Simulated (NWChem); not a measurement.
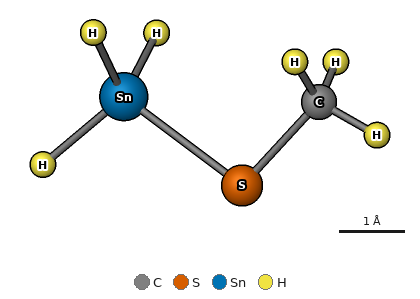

*The structure as given in the input (ball-and-stick view, seen at a tilt). Sticks mark near contacts.*

# CH$_{6}$SSn: energy and gradient calculation (part 1 of 2)

System: CH$_{6}$SSn, SMILES C[S][SnH3].
Method: HF/def2-SVP, RHF, core potentials def2-SVP (NWChem 7.3.0).

The geometry comes from this level: PBE0-D4/def2-TZVP.

Input file:
```
echo
start mol
title "CH6SSn gradient"
memory total 2200 mb
charge 0

geometry units angstrom noautosym nocenter noautoz
 C    -0.754100    1.047800   -0.988700
 S    -0.671200   -0.767000   -0.982200
 Sn    0.734100   -1.093600    0.928600
 H    -1.380700    1.327000   -1.836000
 H     0.231600    1.493600   -1.124200
 H    -1.212500    1.431500   -0.076800
 H     2.224700   -0.301300    0.660600
 H     0.942300   -2.773300    1.102600
 H    -0.025800   -0.411000    2.299000
end

basis spherical bse
 * library def2-SVP
end

ecp bse
 Sn library def2-SVP
end

scf
 thresh 1e-08
 maxiter 80
end

task scf gradient
```

Hardware: 1 thread of AMD EPYC (Zen 3), 16 GiB of memory available, shared host.

Launched with:
```bash
nwchem mol.nw > mol.out
```

The program's output:
```
============================== echo of input deck ==============================
echo
start mol
title "CH6SSn gradient"
memory total 2200 mb
charge 0

geometry units angstrom noautosym nocenter noautoz
 C    -0.754100    1.047800   -0.988700
 S    -0.671200   -0.767000   -0.982200
 Sn    0.734100   -1.093600    0.928600
 H    -1.380700    1.327000   -1.836000
 H     0.231600    1.493600   -1.124200
 H    -1.212500    1.431500   -0.076800
 H     2.224700   -0.301300    0.660600
 H     0.942300   -2.773300    1.102600
 H    -0.025800   -0.411000    2.299000
end

basis spherical bse
 * library def2-SVP
end

ecp bse
 Sn library def2-SVP
end

scf
 thresh 1e-08
 maxiter 80
end

task scf gradient
================================================================================

             Northwest Computational Chemistry Package (NWChem) 7.3.0
             --------------------------------------------------------

           Job information
           ---------------

    nwchem branch   = 7.3.0
    use scalapack   = T
    input           = mol.nw
    prefix          = mol.
    data base       = ./mol.db
    status          = startup
    nproc           =        1

           Memory information
           ------------------

    heap     =     72089594 doubles =      550.0 Mbytes
    stack    =     72089599 doubles =      550.0 Mbytes
    global   =    144179200 doubles =     1100.0 Mbytes (distinct from heap & stack)
    total    =    288358393 doubles =     2200.0 Mbytes
    verify   = yes
    hardfail = no

           Directory information
           ---------------------

  0 permanent = .
  0 scratch   = .

                                NWChem Input Module
                                -------------------

                                  CH6SSn gradient
                                  ---------------

 Scaling coordinates for geometry "geometry" by  1.889725989
 (inverse scale =  0.529177249)

                             Geometry "geometry" -> ""
                             -------------------------

 Output coordinates in angstroms (scale by  1.889725989 to convert to a.u.)

  No.       Tag          Charge          X              Y              Z
 ---- ---------------- ---------- -------------- -------------- --------------
    1 C                    6.0000    -0.75410000     1.04780000    -0.98870000
    2 S                   16.0000    -0.67120000    -0.76700000    -0.98220000
    3 Sn                  50.0000     0.73410000    -1.09360000     0.92860000
    4 H                    1.0000    -1.38070000     1.32700000    -1.83600000
    5 H                    1.0000     0.23160000     1.49360000    -1.12420000
    6 H                    1.0000    -1.21250000     1.43150000    -0.07680000
    7 H                    1.0000     2.22470000    -0.30130000     0.66060000
    8 H                    1.0000     0.94230000    -2.77330000     1.10260000
    9 H                    1.0000    -0.02580000    -0.41100000     2.29900000

      Atomic Mass
      -----------

      C                 12.000000
      S                 31.972070
      Sn               117.901800
      H                  1.007825

 Effective nuclear repulsion energy (a.u.)     354.2620138186

            Nuclear Dipole moment (a.u.)
            ----------------------------
        X                 Y               Z
 ---------------- ---------------- ----------------
    41.9912232470  -113.1921300722    48.7696703681

            XYZ format geometry
            -------------------
     9
 geometry
 C                    -0.75410000     1.04780000    -0.98870000
 S                    -0.67120000    -0.76700000    -0.98220000
 Sn                    0.73410000    -1.09360000     0.92860000
 H                    -1.38070000     1.32700000    -1.83600000
 H                     0.23160000     1.49360000    -1.12420000
 H                    -1.21250000     1.43150000    -0.07680000
 H                     2.22470000    -0.30130000     0.66060000
 H                     0.94230000    -2.77330000     1.10260000
 H                    -0.02580000    -0.41100000     2.29900000

 ==============================================================================
                                internuclear distances
 ------------------------------------------------------------------------------
       center one      |      center two      | atomic units |  angstroms
 ------------------------------------------------------------------------------
    2 S                |   1 C                |     3.43307  |     1.81670
    3 Sn               |   2 S                |     4.52458  |     2.39430
    4 H                |   1 C                |     2.06015  |     1.09018
    5 H                |   1 C                |     2.06032  |     1.09028
    6 H                |   1 C                |     2.06051  |     1.09038
    7 H                |   3 Sn               |     3.22997  |     1.70923
    8 H                |   3 Sn               |     3.21532  |     1.70147
    9 H                |   3 Sn               |     3.22993  |     1.70921
 ------------------------------------------------------------------------------
                         number of included internuclear distances:          8
 ==============================================================================

 ==============================================================================
                                 internuclear angles
 ------------------------------------------------------------------------------
        center 1       |       center 2       |       center 3       |  degrees
 ------------------------------------------------------------------------------
    2 S                |   1 C                |   4 H                |   106.55
    2 S                |   1 C                |   5 H                |   111.57
    2 S                |   1 C                |   6 H                |   111.58
    4 H                |   1 C                |   5 H                |   108.56
    4 H                |   1 C                |   6 H                |   108.56
    5 H                |   1 C                |   6 H                |   109.88
    1 C                |   2 S                |   3 Sn               |    99.55
    2 S                |   3 Sn               |   7 H                |   108.87
    2 S                |   3 Sn               |   8 H                |   106.74
    2 S                |   3 Sn               |   9 H                |   108.93
    7 H                |   3 Sn               |   8 H                |   111.53
    7 H                |   3 Sn               |   9 H                |   109.17
    8 H                |   3 Sn               |   9 H                |   111.51
 ------------------------------------------------------------------------------
                            number of included internuclear angles:         13
 ==============================================================================

 Summary of "ao basis" -> "" (spherical)
 ------------------------------------------------------------------------------
       Tag                 Description            Shells   Functions and Types
 ---------------- ------------------------------  ------  ---------------------
 *                          def2-SVP                  on all atoms

                 ECP       "ecp basis" -> "" (cartesian)
                -----
  [basis functions not shown]

                      Basis "ao basis" -> "ao basis" (spherical)
                      -----
  [basis functions not shown]

 Summary of "ao basis" -> "ao basis" (spherical)
 ------------------------------------------------------------------------------
       Tag                 Description            Shells   Functions and Types
 ---------------- ------------------------------  ------  ---------------------
 C                          def2-SVP                 6       14   3s2p1d
 S                          def2-SVP                 8       18   4s3p1d
 Sn                         def2-SVP                10       26   4s4p2d
 H                          def2-SVP                 3        5   2s1p

                                 NWChem SCF Module
                                 -----------------

                                  CH6SSn gradient

  ao basis        = "ao basis"
  functions       =    88
  atoms           =     9
  closed shells   =    25
  open shells     =     0
  charge          =   0.00
  wavefunction    = RHF
  input vectors   = atomic
  output vectors  = ./mol.movecs
  use symmetry    = F
  symmetry adapt  = F

 Summary of "ao basis" -> "ao basis" (spherical)
 ------------------------------------------------------------------------------
       Tag                 Description            Shells   Functions and Types
 ---------------- ------------------------------  ------  ---------------------
 C                          def2-SVP                 6       14   3s2p1d
 S                          def2-SVP                 8       18   4s3p1d
 Sn                         def2-SVP                10       26   4s4p2d
 H                          def2-SVP                 3        5   2s1p

 Forming initial guess at       0.1s

      Superposition of Atomic Density Guess
      -------------------------------------

 Sum of atomic energies:        -687.06354603

      Non-variational initial energy
      ------------------------------

 Total energy =    -652.364763
 1-e energy   =   -1355.889851
 2-e energy   =     514.152756
 HOMO         =      -0.279171
 LUMO         =       0.037211

 Starting SCF solution at       1.3s

 ----------------------------------------------
         Quadratically convergent ROHF

 Convergence threshold     :          1.000E-08
 Maximum no. of iterations :           80
 Final Fock-matrix accuracy:          1.000E-10
 ----------------------------------------------

              iter       energy          gnorm     gmax       time
             ----- ------------------- --------- --------- --------
                 1     -652.0381377546  5.62D-01  1.18D-01      3.2
                 2     -652.0697301817  1.95D-01  5.37D-02      5.1
                 3     -652.0732462059  8.21D-03  1.79D-03      9.0
                 4     -652.0732555824  4.80D-05  9.72D-06     14.4
                 5     -652.0732555828  2.00D-09  5.02D-10     24.5

       Final RHF  results
       ------------------

         Total SCF energy =   -652.073255582785
      One-electron energy =  -1357.776829957872
      Two-electron energy =    516.331241393055
 Nuclear repulsion energy =    189.372332982032

        Time for solution =     23.2s

             Final eigenvalues
             -----------------

              1
    1  -91.8989
    2  -11.2636
    3   -8.9352
    4   -6.6229
    5   -6.6216
    6   -6.6195
    7   -5.8774
    8   -4.0681
    9   -4.0658
   10   -4.0654
   11   -1.3377
   12   -1.3351
   13   -1.3350
   14   -1.3291
   15   -1.3288
   16   -1.0203
   17   -0.8406
   18   -0.6682
   19   -0.5926
   20   -0.5884
   21   -0.4943
   22   -0.4574
   23   -0.4502
   24   -0.3940
   25   -0.3471
   26    0.1074
   27    0.1401
   28    0.1539
   29    0.1649
   30    0.2025
   31    0.2477
   32    0.2496
   33    0.2513
   34    0.3175
   35    0.3495

                       ROHF Final Molecular Orbital Analysis
                       -------------------------------------

 Vector   11  Occ=2.000000D+00  E=-1.337661D+00
              MO Center=  7.3D-01, -1.1D+00,  9.2D-01, r^2= 4.2D-01
   Bfn.  Coefficient  Atom+Function         Bfn.  Coefficient  Atom+Function
  ----- ------------  ---------------      ----- ------------  ---------------
    52      0.747134  3 Sn d  1              51     -0.467419  3 Sn d  0
    53     -0.342874  3 Sn d  2              50      0.180428  3 Sn d -1

 Vector   12  Occ=2.000000D+00  E=-1.335078D+00
              MO Center=  7.4D-01, -1.1D+00,  9.3D-01, r^2= 4.0D-01
   Bfn.  Coefficient  Atom+Function         Bfn.  Coefficient  Atom+Function
  ----- ------------  ---------------      ----- ------------  ---------------
    53      0.622677  3 Sn d  2              50      0.477107  3 Sn d -1
    49      0.427123  3 Sn d -2              51      0.274942  3 Sn d  0
    52      0.270299  3 Sn d  1

 Vector   13  Occ=2.000000D+00  E=-1.334971D+00
              MO Center=  7.4D-01, -1.1D+00,  9.3D-01, r^2= 4.0D-01
   Bfn.  Coefficient  Atom+Function         Bfn.  Coefficient  Atom+Function
  ----- ------------  ---------------      ----- ------------  ---------------
    51      0.691027  3 Sn d  0              49     -0.435042  3 Sn d -2
    53     -0.347623  3 Sn d  2              50      0.288323  3 Sn d -1
    52      0.276399  3 Sn d  1

 Vector   14  Occ=2.000000D+00  E=-1.329066D+00
              MO Center=  7.3D-01, -1.1D+00,  9.3D-01, r^2= 3.9D-01
   Bfn.  Coefficient  Atom+Function         Bfn.  Coefficient  Atom+Function
  ----- ------------  ---------------      ----- ------------  ---------------
    49      0.652835  3 Sn d -2              50     -0.495917  3 Sn d -1
    51      0.415767  3 Sn d  0              53     -0.307399  3 Sn d  2

 Vector   15  Occ=2.000000D+00  E=-1.328764D+00
              MO Center=  7.3D-01, -1.1D+00,  9.3D-01, r^2= 3.9D-01
   Bfn.  Coefficient  Atom+Function         Bfn.  Coefficient  Atom+Function
  ----- ------------  ---------------      ----- ------------  ---------------
    50      0.603182  3 Sn d -1              53     -0.477258  3 Sn d  2
    52     -0.471054  3 Sn d  1              49      0.370930  3 Sn d -2
```

The NWChem run behind this (9 atoms in its input) took 32 s of wall time on one thread of AMD EPYC 7R43 (Zen 3). The machine was shared with other jobs.
